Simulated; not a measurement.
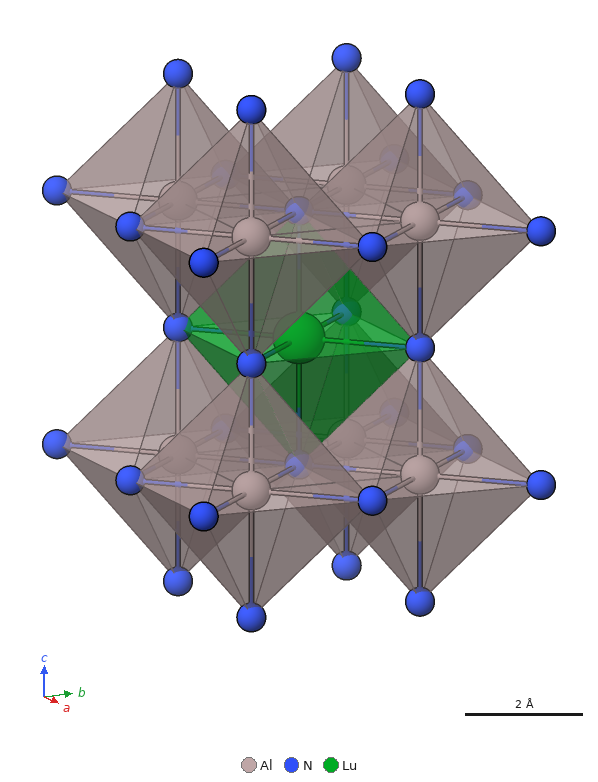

The input geometry (polyhedral view of the cell of the calculation, seen slightly off an axis; polyhedra are completed across the faces of the cell). An atom can appear more than once, as a periodic image.

Single-point calculation of LuAlN$_{2}$

- system: LuAlN$_{2}$ (P4/mmm, 4 atoms in the cell)
- method: DFT, r2SCAN, plane waves, PAW, no spin polarisation

The structure was built on a prototype by a generator; it need not be a known phase. The geometry comes from this level: r2SCAN. It belongs to a series of runs on one base structure; here: drawn settings.

## Input file
```yaml
crystal:
  lattice:
    - [3.1709141828, 0.0, 0.0]
    - [0.0, 3.1709141828, 0.0]
    - [0.0, 0.0, 4.4782944387]
  atoms:
    - { symbol: Al, position: [0.0, 0.0, 0.0] }
    - { symbol: "N", position: [0.0, 0.0, 0.5] }
    - { symbol: Lu, position: [0.5, 0.5, 0.5] }
    - { symbol: "N", position: [0.5, 0.5, 0.0] }
kpoints:
  mp_grid: { grid: [8, 8, 6] }
hamiltonian:
  xc: r2scan
scf:
  occupations: { method: fixed }
output:
  optics:
    e_range: [0, 15]
    de: 0.1
    sigma: 0.4
    scissors: 1.0
    scheme: fermi_dirac
    bands: { spectra_wanted_up_to: 15 }
    kdotp_interpolation: "off"
```

Launched with:
```bash
dft run input.yaml --threads 4 --pin off --max-ram 3686MiB --backend cpu --events-out ev --progress --plain --runs-dir out
```

## Log
```
Engine: dft, aarch64-unknown-linux-gnu
Pseudopotentials: kind: paw
Pseudopotential: Al, paw, valence charge 3, recommended cutoff 500 eV (meta_gga), Al.paw
Pseudopotential: N, paw, valence charge 5, recommended cutoff 500 eV (meta_gga), N.paw
Pseudopotential: Lu, paw, valence charge 25, recommended cutoff 500 eV (meta_gga), Lu.paw
Functional definition: r2SCAN
  parameter k0 = 0.174
  parameter k1 = 0.065
  parameter a1 = 4.9479
  exchange = r2scan_x(k0 = k0, k1 = k1, a1 = a1)
  correlation = r2scan_c
Crystal: 4 atoms, lattice volume = 45.028 Å³
Basis set: ecut = 500 eV, 1125 PW (Γ), exchange–correlation on 96×96×144 points (64 copies of the dense FFT grid, shifted against one another)
Bands: 23, of which v1, the nominal top of the filled ones, is band 19 counted from 1 (18 counted from 0)
Symmetry: 16 space group operations
Space group: P4/mmm (ITA 123), of the structure as read, at distance tolerance 3.6e-5 Å
k-points: 60 of 384
Non-local potential: Al, projectors of the file, l = 0: 2, l = 1: 2, l = 2: 1
Non-local potential: N, projectors of the file, l = 0: 2, l = 1: 2, l = 2: 1
Non-local potential: Lu, projectors of the file, l = 0: 3, l = 1: 2, l = 2: 2, l = 3: 3
PAW form: soft (Blöchl's): semilocal exchange-correlation on the pseudo side does not see the compensation charge
PAW frozen core: Al, regenerated for the run's functional (the file was generated under x = pbe(κ = 0.804, μ = 0.2195149727645171), c = pbe(β = 0.06672455060314922))
PAW frozen core: N, regenerated for the run's functional (the file was generated under x = pbe(κ = 0.804, μ = 0.2195149727645171), c = pbe(β = 0.06672455060314922))
PAW frozen core: Lu, regenerated for the run's functional (the file was generated under x = pbe(κ = 0.804, μ = 0.2195149727645171), c = pbe(β = 0.06672455060314922))
PAW one-centre angular grid: Al, 302 points (default); XC on 160 Gauss nodes
PAW one-centre angular grid: N, 302 points (default); XC on 160 Gauss nodes
PAW one-centre angular grid: Lu, 974 points (default); XC on 160 Gauss nodes
Initial density: superposition of atomic densities (neutral atoms: chi_scale 0, normalization atom), corrected by the library's trained network
Initial wavefunctions: pseudopotential atomic-orbital guess
Functional: x = r2scan, c = r2scan; τ floored in thin density (d = 2e-4 eV/Å³)
SCF iter   1: F=—  HF=-16059.084085 eV  |F-HF|=—  |Δ(HF+E_count)|=         —  Δρ=1.37e-2  dr2=9.22e-2  dr2_τ=2.51e-1  ethr=1.77e-3  ⟨swp⟩=4.9  Hψ=6091  notcnv=0  defer=111
preconditioner: auto → none  [insulator: Δε(μ)=1.007 eV  Ē_g=13.809 eV  n_scr=14 (ndim 8)  ℏωp=33.2 eV  f_vac=0.000  ε∞_Penn≈6.8]
SCF iter   2: F=—  HF=-16059.229106 eV  |F-HF|=—  |Δ(HF+E_count)|=   1.45e-1  Δρ=1.09e-2  dr2=3.53e-2  dr2_τ=5.72e-3  ethr=2.43e-4  ⟨swp⟩=3.4  Hψ=3309  notcnv=0  defer=114
SCF iter   3: F=—  HF=-16059.201683 eV  |F-HF|=—  |Δ(HF+E_count)|=   2.74e-2  Δρ=4.66e-3  dr2=5.12e-3  dr2_τ=3.07e-4  ethr=9.28e-5  ⟨swp⟩=3.0  Hψ=3232  notcnv=0  defer=117
SCF iter   4: F=—  HF=-16059.201942 eV  |F-HF|=—  |Δ(HF+E_count)|=   2.59e-4  Δρ=1.25e-3  dr2=3.57e-4  dr2_τ=7.49e-5  ethr=1.35e-5  ⟨swp⟩=2.9  Hψ=2447  notcnv=0  defer=116
SCF iter   5: F=—  HF=-16059.202048 eV  |F-HF|=—  |Δ(HF+E_count)|=   1.06e-4  Δρ=4.95e-4  dr2=1.18e-4  dr2_τ=1.83e-5  ethr=9.39e-7  ⟨swp⟩=2.0  Hψ=2404  notcnv=0  defer=115
SCF iter   6: F=—  HF=-16059.202026 eV  |F-HF|=—  |Δ(HF+E_count)|=   2.19e-5  Δρ=1.38e-4  dr2=4.87e-6  dr2_τ=1.09e-6  ethr=3.11e-7  ⟨swp⟩=2.0  Hψ=2250  notcnv=0  defer=43
SCF iter   7: F=—  HF=-16059.202029 eV  |F-HF|=—  |Δ(HF+E_count)|=   3.27e-6  Δρ=4.14e-5  dr2=4.27e-7  dr2_τ=7.59e-8  ethr=1.28e-8  ⟨swp⟩=2.0  Hψ=2431  notcnv=0  defer=1
SCF iter   8: F=—  HF=-16059.202029 eV  |F-HF|=—  |Δ(HF+E_count)|=   6.44e-7  Δρ=1.29e-5  dr2=8.67e-8  dr2_τ=9.17e-9  ethr=1.12e-9  ⟨swp⟩=2.0  Hψ=2484  notcnv=0
SCF iter   9: F=—  HF=-16059.202029 eV  |F-HF|=—  |Δ(HF+E_count)|=   1.83e-8  Δρ=2.51e-6  dr2=2.50e-9  dr2_τ=3.69e-10  ethr=2.28e-10  ⟨swp⟩=2.0  Hψ=2211  notcnv=0
SCF iter  10: F=—  HF=-16059.202029 eV  |F-HF|=—  |Δ(HF+E_count)|=  3.33e-10  Δρ=4.43e-7  dr2=6.39e-11  dr2_τ=2.63e-11  ethr=6.57e-12  ⟨swp⟩=2.0  Hψ=2375  notcnv=0
SCF iter  11: F=-16059.202029 eV  HF=-16059.202029 eV  |F-HF|=7.28e-12  |Δ(HF+E_count)|=  3.09e-11  Δρ=6.98e-8  dr2=1.26e-12  dr2_τ=9.61e-13  ethr=1.00e-12  ⟨swp⟩=5.9  Hψ=6396  notcnv=0
SCF 1 converged in 11 iterations: F = -16059.202029 eV  dr2 = 1.26e-12
  greatest PAW one-centre occupation: 0.997 electrons in one spin orbital (limit 2), on the Lu atom at site 2 (counted from 0), in its partial waves of l = 0
```

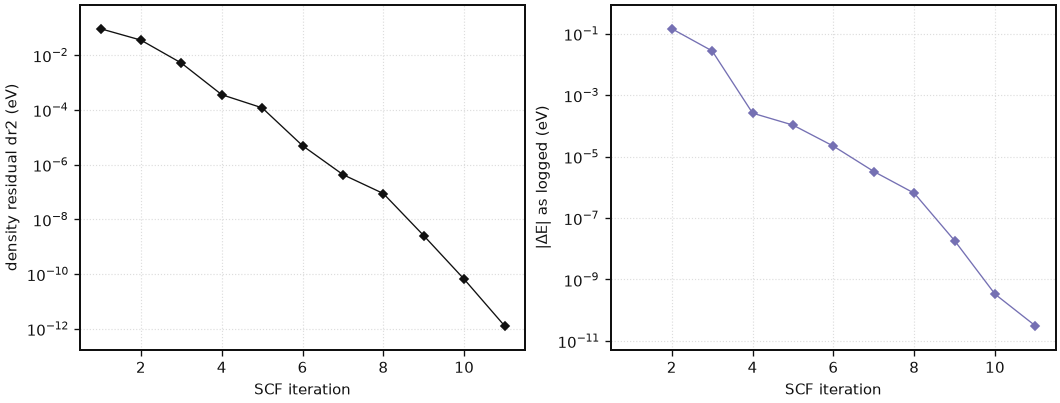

Convergence of the self-consistent field: density residual dr2 and size of the energy change against the SCF iteration. The residual falls at every step.

```
NSCF: frozen V_eff on 60 k-points
SCF converged after 11 iterations
Free energy (F): -16059.202029 eV
Harris-Foulkes:  -16059.202029 eV  (|F-HF|=7.28e-12)
Internal energy: -16059.202029 eV  (E = F + TS)
E sigma→0 (E₀):  -16059.202029 eV
Fermi energy:    14.436038 eV
--- Per-component energies (eV) ---
  E_band       = 141.125814
  E_kinetic    = 717.053512
  E_local      = -7572.395988  (includes V_loc(G=0)·N_el)
  E_nonlocal   = 666.296916
  E_hartree    = 3243.128785
  E_xc         = -376.558505
  E_vxc        = -501.048553  (∫ρ·V_xc dr)
  E_paw        = -8114.603148  (= ΣΔE_a)
  E_vpaw       = 317.651379  (= ΣTr[D̂ρ^β])
  E_aug_tail   = 0.000041  (compensation charges beyond the density's cutoff)
  E_vtau       = 27.310871  (kinetic-family band-sum trace: ∫τ·v_τ [+ j·A + Jᵃ·Aᵃ] dr)
  E_ewald      = -4622.681927
  E_core_change = 0.558286  (= ΣΔE_core)
  E_smearing   = -0.000000  (= −TS)
  E_closure    = -0.000000  (closes the sum)
  Σ components = -16059.202029   (vs F -16059.202029, Δ=0.00e0)
--- Band table (eV; the first three rows and the last of 60) ---
  k-point 0: bands = ["-41.2462", "-11.6054", "-11.2253", "-11.2253", "-2.1082", "-0.1660", "9.3099", "11.0948", "11.0948", "11.3077", "11.3580", "11.3580", "11.5965", "11.6818", "12.3284", "12.3284", "14.2731", "14.4360", "14.4360", "15.3894", "15.5294", "19.9707", "19.9707"]
  k-point 1: bands = ["-41.2461", "-11.6414", "-11.2244", "-11.2244", "-1.8936", "-0.2081", "9.2100", "11.1052", "11.1052", "11.1957", "11.3845", "11.3845", "11.5937", "11.6814", "12.2188", "12.2188", "13.3054", "14.3467", "14.3467", "15.4750", "16.3030", "20.4546", "20.4546"]
  k-point 2: bands = ["-41.2458", "-11.7115", "-11.2227", "-11.2227", "-1.3668", "-0.3812", "9.1772", "10.6060", "11.1253", "11.1253", "11.4807", "11.4807", "11.5883", "11.6806", "11.9544", "11.9544", "12.2442", "14.2115", "14.2115", "15.6638", "17.6726", "21.2445", "21.5093"]
  k-point 59: bands = ["-41.1728", "-11.8255", "-11.8255", "-11.5428", "-0.3945", "0.8444", "8.4412", "8.4412", "9.4613", "10.9478", "11.4257", "11.4257", "11.6455", "11.6455", "11.6989", "11.7497", "11.9832", "12.7097", "12.7097", "19.1650", "19.5888", "19.5888", "22.5970"]
```

## File optics_head.txt
```
# E[eV]	eps2_xx	eps2_yy	eps2_zz	eps2_xy	eps2_xz	eps2_yz	eps1_xx	eps1_yy	eps1_zz	eps1_xy	eps1_xz	eps1_yz	loss_summed_bands_xx	loss_summed_bands_yy	loss_summed_bands_zz	eps1_completed_xx	eps1_completed_yy	eps1_completed_zz	eps2_completed_xx	eps2_completed_yy	eps2_completed_zz	loss_completed_xx	loss_co
# format = dft-optics/6
# eps_inf(xx yy zz) = 8.358696 8.358696 6.693175
# eps_inf_bands = all
# eps_inf_summed_bands(xx yy zz) = 8.277266 8.277266 6.612238
# eps_inf_completed(xx yy zz) = 8.358696 8.358696 6.693175
# k_sum = mesh_points (output.optics.kdotp_interpolation: off)
# eps_inf_relative_error = 0.1236
# f_sum_n_eff(xx yy zz) = 21.519210 21.519210 21.483671 of n_electrons = 38.000000
# f_sum_n_eff_momentum_only(xx yy zz) = 19.160366 19.160366 19.114696
# loss_f_sum_n_eff(xx yy zz) = 23.323980 23.323980 23.188094
# perfect_screening_sum(xx yy zz) = 0.879187 0.879187 0.848765
# perfect_screening_sum_on_rows(xx yy zz) = 0.879187 0.879187 0.848765
# the maxima of the summed bands' own loss function (the loss_summed_bands columns) are measured between the rows too: peak_sampling_summed_bands says what part of their heights the rows count for, and missed_extrema_summed_bands lists those of which they count for under four fifths, the half width
# peak_sampling_summed_bands_xx(least_part_sampled least_sampled_at_ev n_extrema n_missed) = 9.990240e-1 4.251779945437955 2 0
# peak_sampling_summed_bands_yy(least_part_sampled least_sampled_at_ev n_extrema n_missed) = 9.990240e-1 4.251779945437952 2 0
# peak_sampling_summed_bands_zz(least_part_sampled least_sampled_at_ev n_extrema n_missed) = 9.999999e-1 10.498632215670884 1 0
# peak_sampling_completed and missed_extrema_completed say the same of the loss function that is bounded in the bands left out (the loss_completed columns), of its maxima between two points that are bounded alone
# peak_sampling_completed_xx(least_part_sampled least_sampled_at_ev n_extrema n_missed) = 9.989569e-1 4.250089216488975 2 0
# peak_sampling_completed_yy(least_part_sampled least_sampled_at_ev n_extrema n_missed) = 9.989569e-1 4.250089216488973 2 0
# peak_sampling_completed_zz(least_part_sampled least_sampled_at_ev n_extrema n_missed) = 9.999928e-1 10.51114551333996 1 0
# n_bands = 42
# n_bands_set_by = photon_energy
# the loss_summed_bands columns' heights are not shown to be converged in n_bands (drawn for output.optics.bands)
# valid_up_to_ev = 25.482295
# least_direct_gap_ev = 9.533265e-1 at k(fractional) = 0.000000 0.000000 0.000000, k_point = 0, channel = 0, bands = 18 19 (counted from 0)
# evaluated_top_ev = 95.500000
# all_electron_strengths = true
# band_completion = completed
# the eps1, eps2 and loss_summed_bands columns, and eps_inf_summed_bands or eps1_interband_at_0, are the summed bands' own on every row. eps_inf is eps_inf_completed where that is given along all three axes. loss_summed_bands is the loss function of that eps1 and eps2 (beside carriers the total's).
# response = whole
# tolerance = 0.01
# method = lanczos_chains
# lanczos_steps = 7
# chains_run = together
# ended_by = wanted_rows_settled
# boundable_up_to_ev = 26.682287
# wanted_up_to_ev = 15.000000
# the run works to bound the rows up to wanted_up_to_ev and no higher ones, so that a peak of the completed columns over that energy may read nan with no warning: a higher spectra_wanted_up_to under output.optics.bands (a deck at auto types it in the place of auto) has the run work for it too
# bound_at_0(xx yy zz) = bounded bounded bounded
# rows_by_bound_xx(bounded bounds_too_wide limited_by_band_error limited_by_mesh_spread above_boundable_range not_finite) = 151 0 0 0 0 0
# rows_by_bound_yy(bounded bounds_too_wide limited_by_band_error limited_by_mesh_spread above_boundable_range not_finite) = 151 0 0 0 0 0
# rows_by_bound_zz(bounded bounds_too_wide limited_by_band_error limited_by_mesh_spread above_boundable_range not_finite) = 151 0 0 0 0 0
# bounded_ranges_ev_xx = 0.000000-15.000000
# bounded_ranges_ev_yy = 0.000000-15.000000
# bounded_ranges_ev_zz = 0.000000-15.000000
```

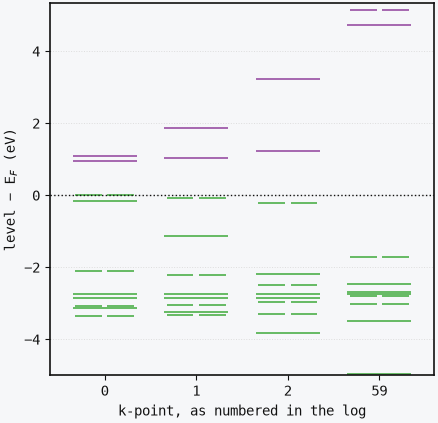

Kohn–Sham levels near the Fermi level (dotted) at the few k-points that the log prints; levels within 0.02 eV of each other stand side by side. Among these points the highest filled and lowest empty levels are 0.95 eV apart, which is the gap on the mesh.

## Summary

| quantity | value |
| --- | --- |
| outcome | converged |
| space group (tolerance 0.01 Å) | P4/mmm (123) |
| electrons treated | 38 |
| free energy | −16059.2020 eV |
| Fermi energy | 14.436 eV |
| gap on the k-point mesh | 0.95 eV |
| hardware | 4 threads of Arm Neoverse V1, 24 GiB of memory available, shared host |
| wall time | 13 s (CPU time 49 s) |
| peak memory | 0.58 GiB |

## Remarks

Settings chosen away from the usual ones: drawn settings.
